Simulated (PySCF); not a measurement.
**SiF (charge −1, triplet): density, localisation and related maps**

```yaml
atoms:
  - { symbol: Si, position_ang: [0.0000, 0.0000, -0.7074] }
  - { symbol: F, position_ang: [0.0000, 0.0000, 1.0416] }
```

The calculation used PySCF 2.14.0, PBE0/aug-cc-pVDZ-DK/X2C, spin-free X2C-1e, Gaussian nucleus, at a bond length of 1.749 Å.

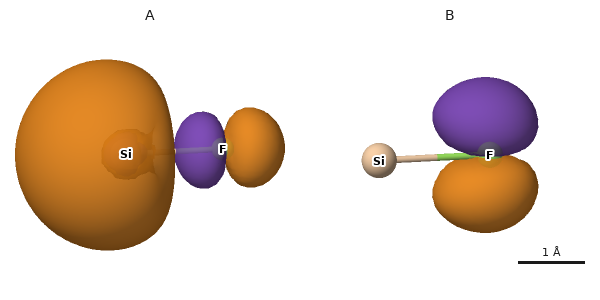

Figure 1. Two frontier β-spin orbitals, each drawn at the value that holds 80 % of its norm (orange and purple are the two phases), in no order; of a degenerate pair one member is drawn.

Name the orbitals and rank them from lowest to highest energy.

Answer. Orbital B: π, occupied in this spin, −5.74 eV; mainly on F (95 %).
Orbital A: σ, occupied in this spin, −2.99 eV; mainly on Si (90 %).

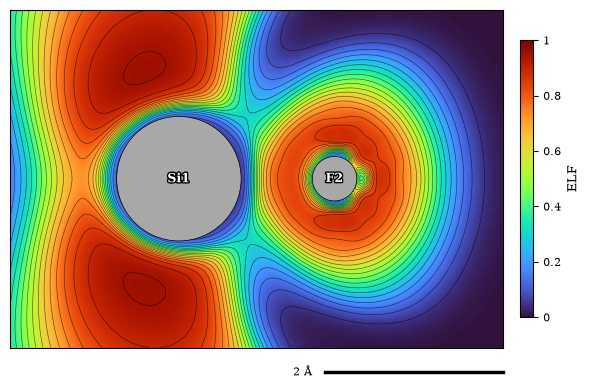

Figure 2. Electron localisation function on a plane that holds the molecular axis. Grey discs cover the atomic cores.

Describe what can be read from this map.

Answer.
- The plane passes through Si and F nuclei.
- Si–F (1.75 Å): the ELF peaks at about 0.85 in the valence shell of F, 0.5 Å from its nucleus, and is about 0.45 at the midpoint.
- The ELF also peaks beside Si1 and F2, away from the bonds: non-bonding electrons, paired or unpaired.
